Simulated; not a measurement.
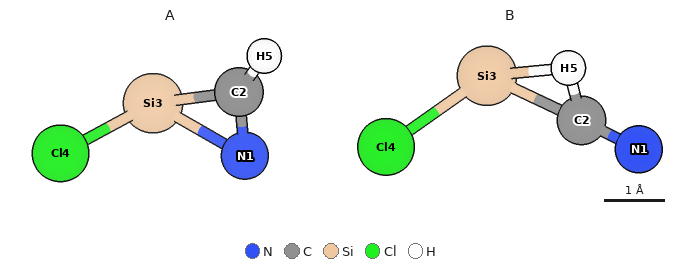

Two geometries of CHClNSi (multiplicity 2), drawn at one scale. One is the start of a relaxation, the other its converged end. Style: ball-and-stick. Shown at a tilt.

Level of theory: UKS PBE0/def2-SVP. (collinear spin; force threshold 0.02 eV/Å; at most 50 steps)

Which one is relaxed?

Answer. Structure A is the relaxed one. The run was meant to prepare an end point of a later path (hydrogen shift) calculation, from a guessed geometry; whether the relaxed structure still is that end point isn't judged here. The energy falls by 43.2 kcal/mol in 16 accepted moves (17 points after the start). The largest force component goes from 9.9 to 0.014 eV/Å. The line search rejected the trial step at point 5 of the run, counted from 0. The largest move after the best rigid fit is that of N1, 1.04 Å. Largest moves by element: N 1.04 Å, H 0.87 Å, Si 0.70 Å, C 0.61 Å, Cl 0.27 Å. Among the contacts that change: Si3–H5 1.817 → 3.066 Å, N1–Si3 2.961 → 1.989 Å, C2–Si3 1.842 → 2.079 Å, N1–C2 1.120 → 1.213 Å. Bond angles that change, for instance: N1–C2–Si3 177.7° → 68.7°, Si3–C2–H5 71.4° → 148.0°, N1–C2–H5 110.9° → 143.3°.

Cost: the PBE0/def2-SVP relaxation behind this (5 atoms in its input) took 27 s on 2 threads of AMD EPYC 9R14 (Zen 4), with a peak memory of 0.19 GiB. The command was `dft run input.yaml --threads 2 --pin off --max-ram 3072MiB --backend cpu --events-out ev --progress --plain --runs-dir out`. The host was shared, so the time is rough. The program was a development build.
